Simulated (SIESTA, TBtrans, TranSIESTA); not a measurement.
# Transport through 7 atomic layers of CdS(001), S-terminated, between Al(100) leads (relaxed at zero bias, lead layers held), part 3 of 4

Aim: how much does the transmission of 7 atomic layers of CdS(001), S-terminated, between Al(100) leads (relaxed at zero bias, lead layers held) hang on the level of theory, and what does each level cost? The current runs along the third cell vector; the first and last atoms are layers of the leads.

SIESTA 5.4.2, TranSIESTA 5.4.2 and TBtrans 5.4.2; PBE, numerical atomic orbitals (DZP), PseudoDojo norm-conserving files converted to PSML; other levels are named step by step (the session's first sound run).

So far, conductance (G₀): step 5 (transmission at zero bias) 0.0387. Also open channels of the lead: step 5 3.17.

**7. Transmission at zero bias, case periodic cell**

This step: PBE, numerical atomic orbitals (DZP), PseudoDojo norm-conserving files converted to PSML; Hamiltonian of the periodic cell between leads' self-energies (TBtrans 5.4.2).

File TBT.fdf:

```
TS.Voltage 0 eV
TBT.HS DEV.TSHS
%block TBT.k
  12 0 0 0.0
  0 12 0 0.0
  0 0 1 0.0
%endblock TBT.k
%block TBT.Contour.line
  from -0.62 eV to 0.62 eV
  delta 0.04 eV
  method mid-rule
%endblock TBT.Contour.line
TBT.T.Bulk true
TBT.DOS.Gf true
TBT.T.Eig 0
TBT.Elecs.Eta 0.0001 eV
%include DEV.fdf
```

Run with:

```console
OMP_NUM_THREADS=1 mpirun -n 4 tbtrans TBT.fdf > periodic.tbt0.out
```

Log:

```text
[set-up: chosen lines alone; mixer, timer, moment and ruler lines and repeats of a warning are left out throughout]
                           *  WELCOME TO TBtrans  *
reinit: Reading from file TBT.fdf
reinit: System Label: DEV
tbt: Number of transport k-points = 74
tbt: Electronic temperature (reference)             =  300.0000 K
tbt: No applied bias
tbt:           >> Electrodes <<
tbt: >> Left
tbt:   Chemical shift                               =    0.000000 eV
tbt:   Electronic temperature                       =  300.000000 K
[...]
tbt:   Electronic temperature                       =  300.000000 K
tbt:   Electrode self-energy imaginary Eta          =  0.1000E-03 eV
ts:              >> TBtrans contour <<
 Left principal cell is perfect!
 Right principal cell is perfect!
Region (17): [A]-device
  [ 9 -- 25 ]
  [ 1 -- 8 ]
  [ 9 -- 14 ]
  [ 26 -- 33 ]
  [ 19 -- 25 ]
Region (4): [TRI] device region
tbt: [memory] sum of electrode and sparse: 21.567 MB
tbt: Estimated file size of DEV.TBT.nc: 3.946 MB
[...]
Currents (ensure entire Fermi function window):
Left -> Right, V [V] / I [A]:  0.00000     V /  0.00000     A
Left -> Right, V [V] / P [W]:  0.00000     V /  0.00000     W
```

The job ended after 71 s (4 MPI ranks of Arm Neoverse V2, shared host; peak memory 0.25 GiB).

One spin. Table of transmission by energy, zero at the Fermi level:

| energy (eV) | transmission |
| --- | --- |
| -0.600 | 0.0176 |
| -0.520 | 0.0211 |
| -0.400 | 0.0385 |
| -0.320 | 0.0242 |
| -0.240 | 0.0195 |
| -0.160 | 0.0269 |
| -0.120 | 0.0257 |
| -0.040 | 0.0630 |
| 0.000 | 0.0310 |
| 0.040 | 0.0277 |
| 0.120 | 0.0225 |
| 0.240 | 0.0507 |
| 0.320 | 0.0294 |
| 0.400 | 0.0366 |
| 0.440 | 0.0545 |
| 0.520 | 0.0530 |
| 0.600 | 0.0626 |

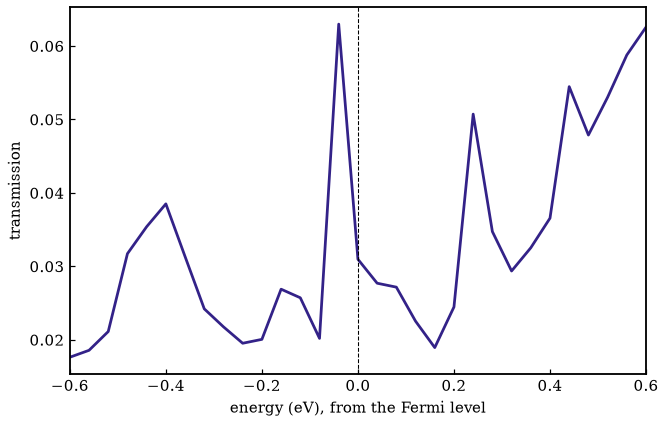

Transmission, plotted against energy.

The conductance is 0.0350 G0, 9.8 % under that of the case PBE, DZP. That is a thermal mean; T at the Fermi level itself gives 0.0310 G0, and T(E) is not smooth near it. Per area that is a resistance of 0.0603 Ω µm².

**8. The junction at zero bias, case basis SZP, periodic cell**

This step: PBE, numerical atomic orbitals (SZP), PseudoDojo norm-conserving files converted to PSML; periodic run of the junction (SIESTA 5.4.2).

Changed here: basis SZP, periodic cell. A smaller basis is cheaper as a rule and a larger one more complete; the conductance shows what that is worth. The electrode was run again at this level first.

File DEV.fdf:

```
SystemLabel DEV
NumberOfAtoms 33
NumberOfSpecies 3
%block ChemicalSpeciesLabel
  1 13 Al
  2 16 S
  3 48 Cd
%endblock ChemicalSpeciesLabel
LatticeConstant 1.0 Ang
%block LatticeVectors
  4.040000 0.000000 0.000000
  0.000000 4.040000 0.000000
  0.000000 0.000000 35.818251
%endblock LatticeVectors
AtomicCoordinatesFormat Ang
%block AtomicCoordinatesAndAtomicSpecies
  0.000000 0.000000 1.010000 1
  2.020000 2.020000 1.010000 1
  2.020000 0.000000 3.030000 1
  0.000000 2.020000 3.030000 1
  0.000000 0.000000 5.050000 1
  2.020000 2.020000 5.050000 1
  2.020000 0.000000 7.070000 1
  0.000000 2.020000 7.070000 1
  -0.000000 0.000000 8.902680 1
  2.020000 2.020000 8.990512 1
  2.020000 0.000000 10.715690 1
  0.000000 2.020000 10.870223 1
  -0.000000 -0.000000 12.531113 2
  2.020000 -0.000000 14.057623 3
  2.020000 2.020000 15.478435 2
  0.000001 2.020000 16.900902 3
  0.000000 -0.000000 18.323059 2
  2.020000 0.000001 19.750708 3
  2.020000 2.020000 21.288228 2
  2.020000 -0.000000 23.131112 1
  -0.000000 2.020000 22.957394 1
  -0.000000 0.000000 24.873840 1
  2.020000 2.020000 24.961454 1
  2.020000 0.000000 26.823425 1
  -0.000000 2.020000 26.824252 1
  0.000000 0.000000 28.748251 1
  2.020000 2.020000 28.748251 1
  2.020000 0.000000 30.768251 1
  0.000000 2.020000 30.768251 1
  0.000000 0.000000 32.788251 1
  2.020000 2.020000 32.788251 1
  2.020000 0.000000 34.808251 1
  0.000000 2.020000 34.808251 1
%endblock AtomicCoordinatesAndAtomicSpecies
XC.Functional GGA
XC.Authors PBE
PAO.BasisSize SZP
PAO.EnergyShift 0.01 Ry
PAO.SplitNorm 0.15
Mesh.Cutoff 250 Ry
ElectronicTemperature 300 K
Spin non-polarized
MaxSCFIterations 200
SCF.MustConverge true
SCF.DM.Tolerance 0.0001
SCF.H.Tolerance 0.001 eV
SCF.Mixer.Method Pulay
SCF.Mixer.Weight 0.05
SCF.Mixer.History 10
WriteMullikenPop 1
%block kgrid.MonkhorstPack
  6 0 0 0.0
  0 6 0 0.0
  0 0 2 0.0
%endblock kgrid.MonkhorstPack
%block TS.Elecs
  Left
  Right
%endblock TS.Elecs
%block TS.Elec.Left
  HS ELEC.TSHS
  DM-init bulk
  chemical-potential Left
  semi-inf-direction -A3
  electrode-position 1
  bulk true
  Eta 0.0001 eV
  Out-of-core true
  tbt.Out-of-core false
%endblock TS.Elec.Left
%block TS.Elec.Right
  HS ELEC.TSHS
  DM-init bulk
  chemical-potential Right
  semi-inf-direction +A3
  electrode-position end -1
  bulk true
  Eta 0.0001 eV
  Out-of-core true
  tbt.Out-of-core false
%endblock TS.Elec.Right
%block TS.ChemPots
  Left
  Right
%endblock TS.ChemPots
%block TS.ChemPot.Left
  mu V/2
  contour.eq
    begin
      C-Left
      T-Left
    end
%endblock TS.ChemPot.Left
%block TS.Contour.C-Left
  part circle
  from -130.0 eV + V/2 to -10 kT + V/2
  points 40
  method g-legendre
%endblock TS.Contour.C-Left
%block TS.Contour.T-Left
  part tail
  from prev to inf
  points 10
  method g-fermi
%endblock TS.Contour.T-Left
%block TS.ChemPot.Right
  mu -V/2
  contour.eq
    begin
      C-Right
      T-Right
    end
%endblock TS.ChemPot.Right
%block TS.Contour.C-Right
  part circle
  from -130.0 eV - V/2 to -10 kT - V/2
  points 40
  method g-legendre
%endblock TS.Contour.C-Right
%block TS.Contour.T-Right
  part tail
  from prev to inf
  points 10
  method g-fermi
%endblock TS.Contour.T-Right
TS.Elecs.Neglect.Principal true
TS.Contours.Eq.Pole 2.5 eV
%block TS.Contours.nEq
  neq
%endblock TS.Contours.nEq
%block TS.Contour.nEq.neq
  part line
  from -|V|/2 - 5 kT to |V|/2 + 5 kT
  delta 0.02 eV
  method mid-rule
%endblock TS.Contour.nEq.neq
Diag.ParallelOverK true
SaveElectrostaticPotential true
DM.UseSaveDM true
SolutionMethod diagon
TS.HS.Save true
```

Run with:

```console
OMP_NUM_THREADS=1 mpirun -n 4 siesta DEV.fdf > szp.scf0.out
```

Log:

```text
[...]
initatomlists: Number of atoms, orbitals, and projectors:     33   309   594
siesta: k-grid: Number of k-points = 46
Attempting to read DM from file... Failed...
InitMesh: MESH = 40 x 40 x 360 = 576000
[...]
iscf     Eharris(eV)        E_KS(eV)     FreeEng(eV)     dDmax    Ef(eV) dHmax(eV)
[...]
scf:   21   -17140.304040   -17140.304027   -17140.327090  0.000130 -3.887812  0.003822
   scf:   22   -17140.304036   -17140.304032   -17140.327090  0.000047 -3.887989  0.003316
   scf:   23   -17140.304035   -17140.304033   -17140.327091  0.000014 -3.888032  0.002942
   scf:   24   -17140.304044   -17140.304038   -17140.327092  0.000084 -3.888111  0.000991
[...]
SCF Convergence by DM+H criterion
max |DM_out - DM_in|         :     0.0000840514
max |H_out - H_in|      (eV) :     0.0009906587
SCF cycle converged after 24 iterations
siesta:         Total =  -17140.304038
siesta:         Fermi =      -3.888111
Job completed
```

Run time: 88 s. Hardware: 4 MPI ranks; peak memory 1.3 GiB.

Counted from each run's Fermi level, the end layer's on-site energies lie 0.088 eV from those of the bulk electrode, a step that scatters a little. The largest force on an atom between the electrode layers is 0.67 eV/Å.

**9. T(E) at 0 V, case basis SZP, periodic cell**

This step: PBE, numerical atomic orbitals (SZP), PseudoDojo norm-conserving files converted to PSML; Hamiltonian of the periodic cell between leads' self-energies (TBtrans 5.4.2).

TBT.fdf is that of step 7.

Run with:

```console
OMP_NUM_THREADS=1 mpirun -n 4 tbtrans TBT.fdf > szp.tbt0.out
```

Log:

```text
[set-up: chosen lines alone; mixer, timer, moment and ruler lines and repeats of a warning are left out throughout]
                           *  WELCOME TO TBtrans  *
reinit: Reading from file TBT.fdf
reinit: System Label: DEV
tbt: Number of transport k-points = 74
tbt: Electronic temperature (reference)             =  300.0000 K
tbt: No applied bias
tbt:           >> Electrodes <<
tbt: >> Left
tbt:   Chemical shift                               =    0.000000 eV
tbt:   Electronic temperature                       =  300.000000 K
[...]
tbt:   Electronic temperature                       =  300.000000 K
tbt:   Electrode self-energy imaginary Eta          =  0.1000E-03 eV
ts:              >> TBtrans contour <<
 Left principal cell is perfect!
 Right principal cell is perfect!
Region (17): [A]-device
  [ 9 -- 25 ]
  [ 1 -- 8 ]
  [ 9 -- 14 ]
  [ 26 -- 33 ]
  [ 19 -- 25 ]
Region (4): [TRI] device region
tbt: [memory] sum of electrode and sparse: 12.783 MB
tbt: Estimated file size of DEV.TBT.nc: 2.737 MB
[...]
Currents (ensure entire Fermi function window):
Left -> Right, V [V] / I [A]:  0.00000     V /  0.00000     A
Left -> Right, V [V] / P [W]:  0.00000     V /  0.00000     W
```

It took 26 s on 4 MPI ranks; peak memory 0.24 GiB.

One spin. Transmission against energy, zero at the Fermi level:

| energy (eV) | transmission |
| --- | --- |
| -0.600 | 0.0169 |
| -0.520 | 0.0153 |
| -0.400 | 0.0289 |
| -0.320 | 0.0202 |
| -0.240 | 0.0141 |
| -0.120 | 0.0162 |
| -0.040 | 0.0461 |
| 0.000 | 0.0209 |
| 0.040 | 0.0158 |
| 0.080 | 0.0275 |
| 0.120 | 0.0112 |
| 0.160 | 0.0350 |
| 0.240 | 0.0363 |
| 0.320 | 0.0219 |
| 0.400 | 0.0179 |
| 0.520 | 0.0263 |
| 0.600 | 0.0385 |

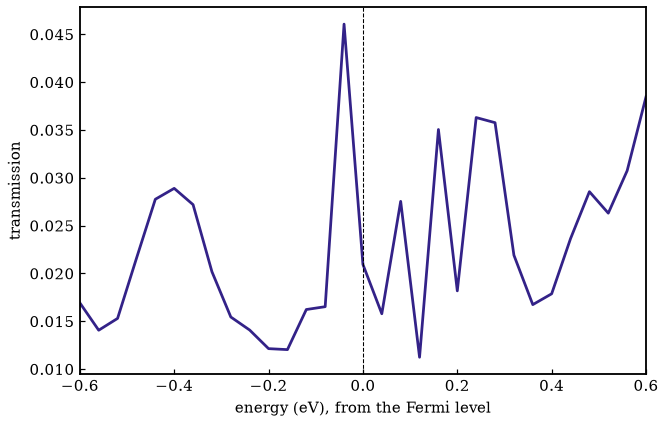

Transmission, plotted against energy.

The conductance is 0.0244 G0, 0.63 times that of the case PBE, DZP. That is a thermal mean; T at the Fermi level itself gives 0.0209 G0, and T(E) is not smooth near it. Per area that is a resistance of 0.0864 Ω µm².

**10. The junction at zero bias, case functional LDA, periodic cell**

This step: LDA, numerical atomic orbitals (DZP), PseudoDojo norm-conserving files converted to PSML; periodic run of the junction (SIESTA 5.4.2).

Changed here: functional LDA, periodic cell. The functional moves the levels of the channel against the Fermi level. The electrode was run again at this level first.

DEV.fdf: that of step 8 with these lines changed.

```diff
@@ -50,5 +50,5 @@
 %endblock AtomicCoordinatesAndAtomicSpecies
-XC.Functional GGA
-XC.Authors PBE
-PAO.BasisSize SZP
+XC.Functional LDA
+XC.Authors PW92
+PAO.BasisSize DZP
 PAO.EnergyShift 0.01 Ry
```

Run with:

```console
OMP_NUM_THREADS=1 mpirun -n 4 siesta DEV.fdf > lda.scf0.out
```

Log:

```text
[...]
initatomlists: Number of atoms, orbitals, and projectors:     33   447   594
siesta: k-grid: Number of k-points = 46
Attempting to read DM from file... Failed...
InitMesh: MESH = 40 x 40 x 360 = 576000
[...]
iscf     Eharris(eV)        E_KS(eV)     FreeEng(eV)     dDmax    Ef(eV) dHmax(eV)
[...]
scf:   20   -17179.775110   -17179.775104   -17179.791280  0.000098 -4.174244  0.002639
   scf:   21   -17179.775122   -17179.775113   -17179.791283  0.000193 -4.174393  0.001454
   scf:   22   -17179.775119   -17179.775116   -17179.791284  0.000095 -4.174445  0.001256
   scf:   23   -17179.775121   -17179.775119   -17179.791285  0.000075 -4.174522  0.000583
[...]
SCF Convergence by DM+H criterion
max |DM_out - DM_in|         :     0.0000754195
max |H_out - H_in|      (eV) :     0.0005834169
SCF cycle converged after 23 iterations
siesta:         Total =  -17179.775119
siesta:         Fermi =      -4.174522
Job completed
```

The job ended after 2.6 min (4 MPI ranks; peak memory 1.6 GiB).

Counted from each run's Fermi level, the end layer's on-site energies lie 0.097 eV from those of the bulk electrode, a step that scatters a little.

**11. Transmission at zero bias, case functional LDA, periodic cell**

This step: LDA, numerical atomic orbitals (DZP), PseudoDojo norm-conserving files converted to PSML; Hamiltonian of the periodic cell between leads' self-energies (TBtrans 5.4.2).

TBT.fdf is that of step 9.

Run with:

```console
OMP_NUM_THREADS=1 mpirun -n 4 tbtrans TBT.fdf > lda.tbt0.out
```

Log:

```text
[set-up: chosen lines alone; mixer, timer, moment and ruler lines and repeats of a warning are left out throughout]
                           *  WELCOME TO TBtrans  *
reinit: Reading from file TBT.fdf
reinit: System Label: DEV
tbt: Number of transport k-points = 74
tbt: Electronic temperature (reference)             =  300.0000 K
tbt: No applied bias
tbt:           >> Electrodes <<
tbt: >> Left
tbt:   Chemical shift                               =    0.000000 eV
tbt:   Electronic temperature                       =  300.000000 K
[...]
tbt:   Electronic temperature                       =  300.000000 K
tbt:   Electrode self-energy imaginary Eta          =  0.1000E-03 eV
ts:              >> TBtrans contour <<
 Left principal cell is perfect!
 Right principal cell is perfect!
Region (17): [A]-device
  [ 9 -- 25 ]
  [ 1 -- 8 ]
  [ 9 -- 14 ]
  [ 26 -- 33 ]
  [ 19 -- 25 ]
Region (4): [TRI] device region
tbt: [memory] sum of electrode and sparse: 21.567 MB
tbt: Estimated file size of DEV.TBT.nc: 3.946 MB
[...]
Currents (ensure entire Fermi function window):
Left -> Right, V [V] / I [A]:  0.00000     V /  0.00000     A
Left -> Right, V [V] / P [W]:  0.00000     V /  0.00000     W
```

It took 71 s on 4 MPI ranks; peak memory 0.27 GiB.

One spin. The transmission by energy, zero at the Fermi level:

| energy (eV) | transmission |
| --- | --- |
| -0.600 | 0.0262 |
| -0.480 | 0.0308 |
| -0.400 | 0.0438 |
| -0.320 | 0.0328 |
| -0.200 | 0.0290 |
| -0.080 | 0.0348 |
| 0.000 | 0.0603 |
| 0.080 | 0.0383 |
| 0.200 | 0.0310 |
| 0.240 | 0.0518 |
| 0.320 | 0.0422 |
| 0.480 | 0.0625 |
| 0.600 | 0.0748 |

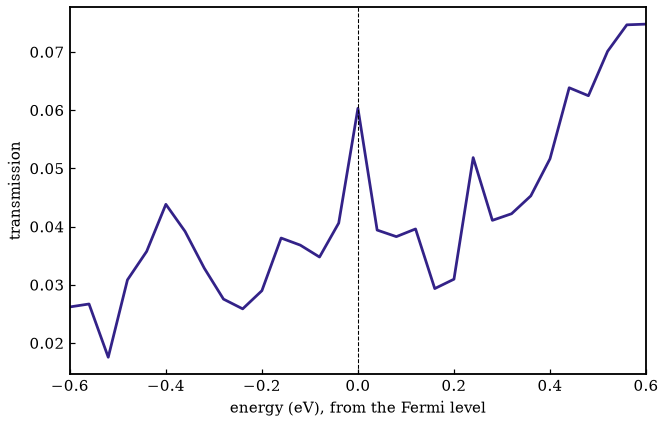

Transmission, plotted against energy.

The conductance is 0.0461 G0, 19 % over that of the case PBE, DZP. That is a thermal mean; T at the Fermi level itself gives 0.0603 G0, and T(E) is not smooth near it. Per area that is a resistance of 0.0457 Ω µm².

**12. The junction at zero bias**

This step: PBE, numerical atomic orbitals (DZP), PseudoDojo norm-conserving files converted to PSML; periodic run of the junction (SIESTA 5.4.2).

 The transverse mesh named in this case acts in the transmission step alone.

DEV.fdf: that of step 10 with these lines changed.

```diff
@@ -50,4 +50,4 @@
 %endblock AtomicCoordinatesAndAtomicSpecies
-XC.Functional LDA
-XC.Authors PW92
+XC.Functional GGA
+XC.Authors PBE
 PAO.BasisSize DZP
```

Run with:

```console
OMP_NUM_THREADS=1 mpirun -n 4 siesta DEV.fdf > dense.scf0.out
```

Log:

```text
[...]
initatomlists: Number of atoms, orbitals, and projectors:     33   447   594
siesta: k-grid: Number of k-points = 46
Attempting to read DM from file... Failed...
InitMesh: MESH = 40 x 40 x 360 = 576000
[...]
iscf     Eharris(eV)        E_KS(eV)     FreeEng(eV)     dDmax    Ef(eV) dHmax(eV)
[...]
scf:   19   -17148.933462   -17148.933450   -17148.953929  0.000142 -3.935902  0.003721
   scf:   20   -17148.933473   -17148.933462   -17148.953934  0.000182 -3.936144  0.001851
   scf:   21   -17148.933470   -17148.933466   -17148.953935  0.000110 -3.936250  0.001263
   scf:   22   -17148.933468   -17148.933467   -17148.953935  0.000059 -3.936293  0.000556
[...]
SCF Convergence by DM+H criterion
max |DM_out - DM_in|         :     0.0000587821
max |H_out - H_in|      (eV) :     0.0005562365
SCF cycle converged after 22 iterations
siesta:         Total =  -17148.933467
siesta:         Fermi =      -3.936293
Job completed
```

It took 2.6 min on 4 MPI ranks; peak memory 1.6 GiB.

Counted from each run's Fermi level, the end layer's on-site energies lie 0.089 eV from those of the bulk electrode, a step that scatters a little.

[end of part 3 of 4]

[Logs are printed without paths, hosts, clocks, repeated set-up lines and the standing remarks that a program may print on its own settings, such as how far it seeks lower states.]

[Hosts, paths, dates, database ids (printed as entryN), source tags and the programs' standing remarks are cut or masked in the printed files.]

[The hand estimate by Mott's formula is printed only where it lies within 25 % of the full integral.]
